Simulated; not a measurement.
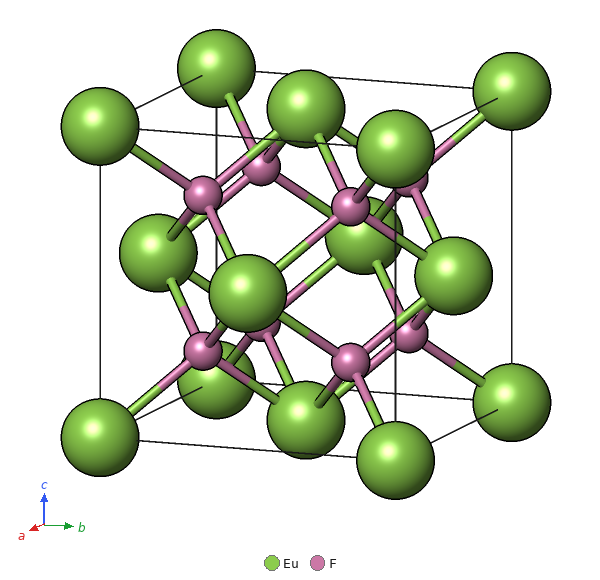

This ball-and-stick model is shown slightly off an axis. The edges of the conventional unit cell are marked. Cell: a = 5.90 Å, b = 5.90 Å, c = 5.90 Å, α = 90.00°, β = 90.00°, γ = 90.00°.

Provenance: a generated cell, made by putting these elements into a known structure type (the compound may or may not exist in this form). The final geometry of a relaxation with DFT, PAW plane waves, PBE+U is shown.

> State composition, symmetry and coordination.

Formula: EuF₂. It is face-centred cubic, space group Fm-3m (No. 225). It adopts the structure known as fluorite (CaF₂ type). One cell contains 4 Eu, 8 F, 12 atoms in all. Eu is coordinated by eight F in a cubic arrangement at about 2.6 Å. The F atoms are each bonded to four Eu in a tetrahedral arrangement at about 2.6 Å. The bonds build a three-dimensional framework.

Calculation details: unnamed code, DFT, PAW plane waves, PBE+U; a 420 eV plane-wave basis, k-points about 0.26 Å⁻¹ apart, Gaussian smearing of 0.024 eV, U_eff = 4.95 eV on Eu f, collinear spins.

> Which atoms carry magnetic moments in this run, and how do they order?

The state reached is antiferromagnetic. Sizes: Eu 6.8 μB; net moment 0.0 μB in the run's cell of 6 atoms.

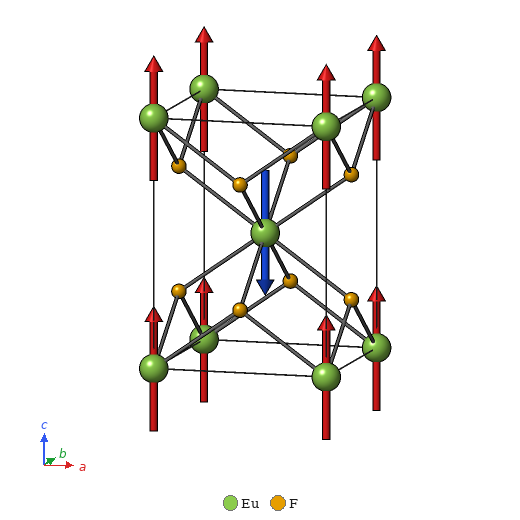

Site moments above 0.25 μB as arrows, small induced ones on non-metal atoms left out (red along the largest or up, blue against, purple across). The run's cell of 6 atoms is drawn, so axes and origin can differ from the first picture.

> Does it come out as a metal, or with a gap?

A semiconductor at this level, with a gap of 2.21 eV on the k-mesh.

> Give the Bader charge of each element.

Eu +1.67 e; F -0.84 e.

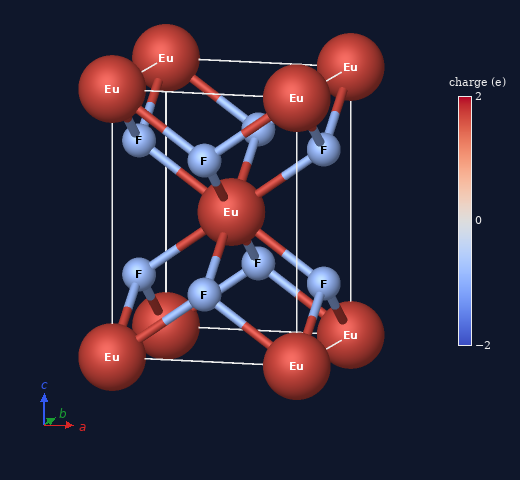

The atoms coloured by those charges. The run's cell of 6 atoms is drawn, so axes and origin can differ from the first picture.

> Is the structure in equilibrium?

Yes. All forces vanish to within 0.01 eV/Å. The pressure is 0.0 GPa, close to zero.

Run time: the run behind this (6 atoms in its input) took 68 s of wall time on 2 threads of Arm Neoverse V2, with a peak memory of 0.61 GiB. Command: `dft run input.yaml --threads 2 --pin off --max-ram 4096MiB --backend cpu --events-out ev --progress --plain --runs-dir out`. The host was shared, and the program was a development build.
